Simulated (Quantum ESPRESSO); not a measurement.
# The band structure of BeTe

A single layer of BeTe with a hexagonal cell, flat; a = 4.032 Å in the plane. The bands below were taken from a PBE calculation by Quantum ESPRESSO (a plane-wave cutoff of 1034 eV). Dots are the computed points. Zero is the top of the valence band.

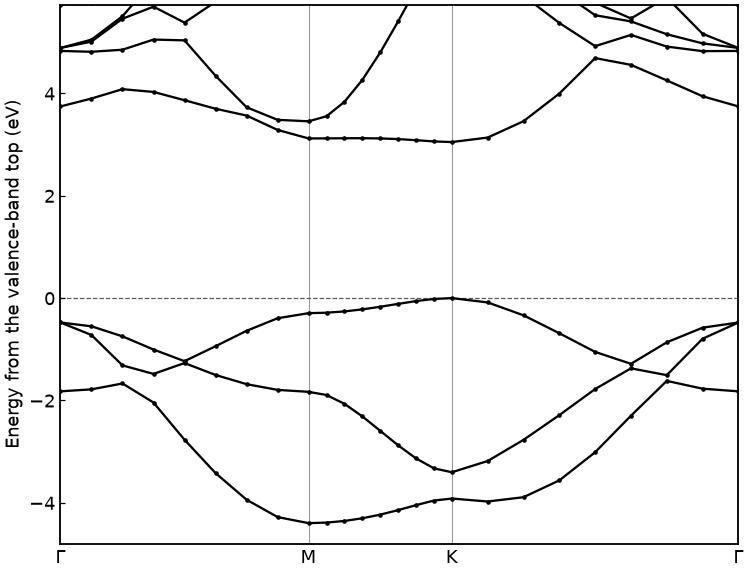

## Questions

1. Where on the path is the highest filled state?
2. Where is the bottom of the conduction band?
3. Is the gap on this path direct, and how large is it?

## Answers

1. At K.
2. At K.
3. Direct, 3.05 eV.

PBE as a rule gives too small a gap, so the measured one is probably larger. Spin–orbit coupling is left out.

Wall times in the study that this comes from, which may hold more runs than are used here (Quantum ESPRESSO's pw.x, PBE, BeTe, 2 atoms, cutoff 76 Ry), all on 4 MPI ranks of Arm Neoverse V2, shared host:

| run | k-mesh | wall time |
| --- | --- | --- |
| SCF | 9×9×1 | 11 s |
| bands at fixed density | – | 9.3 s |

Each time is that of one step. Some steps read the files of earlier runs, which need not all be listed here.

[This study's Quantum ESPRESSO runs used version 7.5.]
